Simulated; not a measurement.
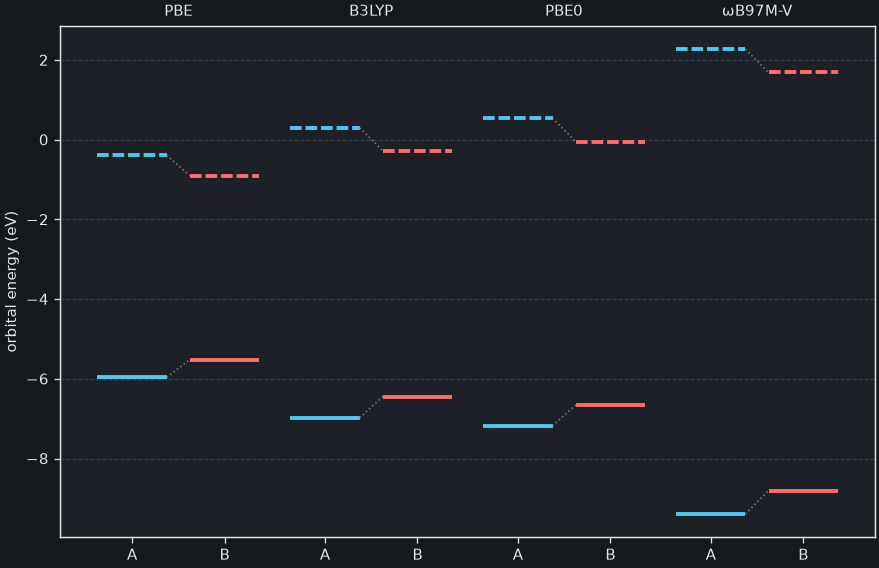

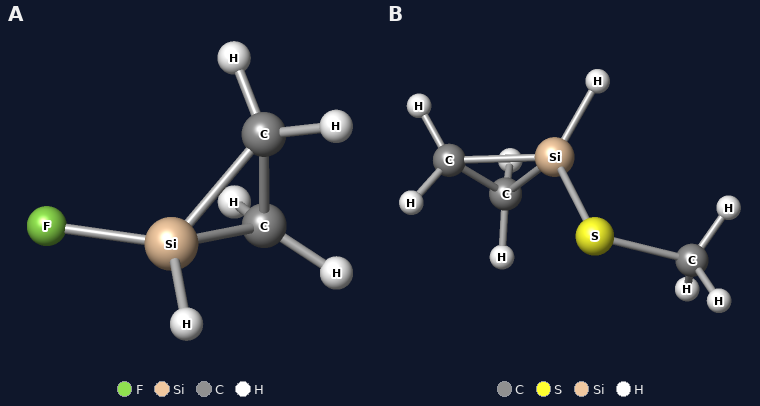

One change: A, C₂H₅FSi (SMILES F[SiH]1CC1), becomes B, C₃H₈SSi (SMILES CS[SiH]1CC1). F on Si is replaced by CH₃S (bound through S). HOMO (solid) and LUMO (dashed) computed in def2-TZVPP at PBE0-D4/def2-TZVP geometries, both minima by their frequencies, gas phase. Empty levels above zero depend strongly on the basis.

Q: What does the change do to HOMO and LUMO?

A: PBE: the HOMO rises by 0.45 eV, the LUMO falls by 0.52 eV, and the separation goes from 5.58 to 4.62 eV. B3LYP: the HOMO rises by 0.53 eV, the LUMO falls by 0.57 eV, and the separation goes from 7.28 to 6.17 eV. PBE0: the HOMO rises by 0.53 eV, the LUMO falls by 0.59 eV, and the separation goes from 7.73 to 6.61 eV. ωB97M-V: the HOMO rises by 0.59 eV, the LUMO falls by 0.59 eV, and the separation goes from 11.67 to 10.49 eV.

Q: Do the functionals agree on the effect?

A: They agree on the direction for both levels; the HOMO shift lies between 0.45 and 0.59 eV and the LUMO shift between −0.59 and −0.52 eV, while the separations themselves differ by up to 6.1 eV between functionals.

Caveats: one conformer of each flexible molecule.
